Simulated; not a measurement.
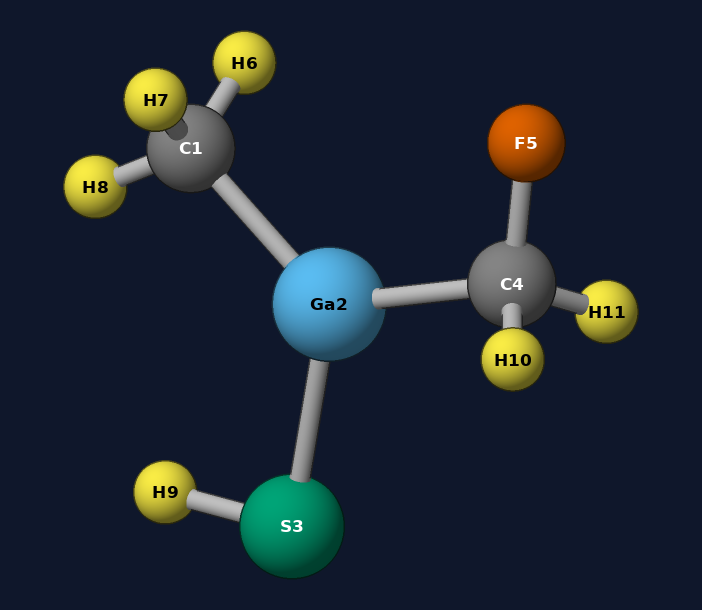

The questions are on Mulliken charges. Computed geometry: PBE-D4/def2-SVP optimisation. No frequency run is at hand to confirm it as a minimum. Level of theory: RKS PBE-D4/def2-SVP.

Give the Mulliken charges atom by atom.

| atom | value (e) |
| --- | --- |
| C1 | −0.25 |
| Ga2 | 0.27 |
| S3 | −0.22 |
| C4 | 0.07 |
| F5 | −0.25 |
| H6 | 0.07 |
| H7 | 0.07 |
| H8 | 0.06 |
| H9 | 0.09 |
| H10 | 0.05 |
| H11 | 0.05 |

Mulliken values depend strongly on the basis set and can even reverse the polarity of a bond.

The run behind this (11 atoms in its input) took 41 s (wall time) on 4 threads of Arm Neoverse V2. The host was shared with other jobs. The program was a development build.
